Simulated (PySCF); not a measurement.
## Atomic calculation, with input and output: Bi²⁺

System: Bi²⁺, configuration 1s2 2s2 2p6 3s2 3p6 3d10 4s2 4p6 4d10 4f14 5s2 5p6 5d10 6s2 7s1, multiplicity 2.
Method: unrestricted PBE0, aug-cc-pwCVDZ-PP with ECP60, scalar-relativistic core potential (PySCF).

Input:
```python
from pyscf import gto, scf, dft, mp, cc
mol = gto.M(atom="Bi 0 0 0", charge=2, spin=1, symmetry="D2h",
            basis="aug-cc-pwCVDZ-PP",
            ecp="aug-cc-pwCVDZ-PP")
mf = dft.UKS(mol, xc="PBE0")
mf.irrep_nelec = {'Ag': (5, 4), 'B1g': (1, 1), 'B2g': (1, 1), 'B3g': (1, 1), 'B1u': (1, 1), 'B2u': (1, 1), 'B3u': (1, 1)}
mf.kernel()
```

The script is an equivalent of what the driver set up; the driver started from orbitals of its own, so the log can be shorter than this script's would be, and it computed the properties (radii, ⟨L²⟩, response) afterwards. It held the occupations shell by shell, which the script's counts by irreducible representation don't always enforce.

Hardware: 1 CPU thread, shared host.

The program's output (extracts):
```
damping factor = 0
level_shift factor = 0
DIIS = <class 'pyscf.scf.diis.CDIIS'>
diis_start_cycle = 1
diis_space = 10
diis_damp = 0
SCF conv_tol = 1e-09
SCF conv_tol_grad = None
number electrons alpha = 11  beta = 10
XC functionals = PBE0
    C. Adamo and V. Barone.,  J. Chem. Phys. 110, 6158 (1999)
    M. Ernzerhof and G. E. Scuseria.,  J. Chem. Phys. 110, 5029 (1999)
cycle= 1 E= -213.353790166104  delta_E= -0.00609  |g|= 0.00843  |ddm|= 0.991
cycle= 2 E= -213.353840325131  delta_E= -5.02e-05  |g|= 0.00274  |ddm|= 0.139
cycle= 3 E= -213.353842980974  delta_E= -2.66e-06  |g|= 0.00091  |ddm|= 0.0199
cycle= 4 E= -213.353843311724  delta_E= -3.31e-07  |g|= 5.47e-05  |ddm|= 0.00959
cycle= 5 E= -213.353843317019  delta_E= -5.29e-09  |g|= 1.03e-06  |ddm|= 0.00166
cycle= 6 E= -213.353843317019  delta_E= -6.25e-13  |g|= 6.11e-08  |ddm|= 9.46e-06
converged SCF energy = -213.353843317019  <S^2> = 0.7500086  2S+1 = 2.0000086
```

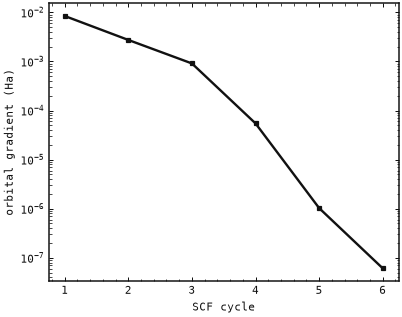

*Convergence: orbital gradient against the SCF cycle.*

The residual falls at every step. It goes from 0.0084 to 6.1×10⁻⁸ in 6 steps.

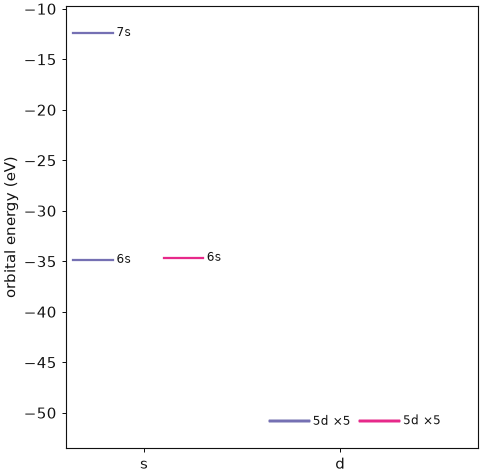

*Orbital energies of the mean field, from the top down to −50.8 eV, by angular momentum, α spin at the left of each column and β at the right; ×n counts the orbitals under one label. Empty levels that the record names by l alone aren't drawn.*

The highest filled orbital is 7s α at −12.4 eV, the lowest empty one p α at −20.8 eV.

Results in brief:

- outcome: converged
- total energy (valence electrons, under a core potential): −213.353843 hartree
- ⟨S²⟩: 0.750
- SCF iterations: 6
- CPU time: 0.69 s (integrals apart)

Notes:

The driver held the occupations shell by shell, and empty p levels lie below the filled 7s. This is not the ground configuration of the species.
